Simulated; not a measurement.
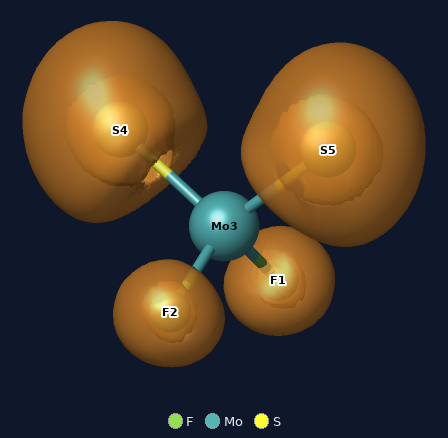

Figure. F2MoS2 (SMILES [F][Mo]([F])(=[S])=[S]). Isosurface of the ELF at 0.75 (orange), seen at a tilt. Only the valence region is drawn (cores and ρ < 0.01 e/Å³ removed).

Geometry: PBE0-D4/def2-SVP; core potentials replace the inner electrons of Mo.

Computed with an electronic-structure code, isolated molecule in a Gaussian basis; Kohn-Sham density functional theory, functional PBE0.

Input file:

```
crystal:
  periodic: [false, false, false]
  atoms:
    - {symbol: F, position_ang: [-2.818934, -0.268709, 1.737622]}
    - {symbol: F, position_ang: [-1.201899, 0.593634, -0.723738]}
    - {symbol: Mo, position_ang: [-1.890828, 1.069097, 0.903150]}
    - {symbol: S, position_ang: [-0.323192, 1.678701, 2.146608]}
    - {symbol: S, position_ang: [-3.161173, 2.710481, 0.643641]}
basis:
  gaussian:
    orbitals: def2-TZVPD
output:
  forces: true
  orbitals: {seedname: orbitals}
hamiltonian:
  xc: pbe0
```

Launched as:

```sh
dft run input.yaml --threads 2 --pin off --max-ram 5220MiB --events-out events.jsonl --progress --plain --runs-dir runs
```

Q: What do the ELF domains correspond to?

A: The ELF exceeds this value in two rings or bowls of non-bonding electrons around S and two regions wrapped around F (the valence shell of each).

Values along some short contacts:
Mo–F (1.83 Å): the ELF peaks at about 0.80 in the valence shell of F, 0.5 Å from its nucleus, and drops to about 0.25 between the two atoms. Mo–S (2.09 Å): the ELF peaks at about 0.75 in the valence shell of S, 0.8 Å from its nucleus, and is about 0.50 at the midpoint.

Run time: the run behind this (5 atoms in its input) took 8.7 s of wall time on 2 threads of Arm Neoverse V2. The host was shared with other jobs. The program was a development build.
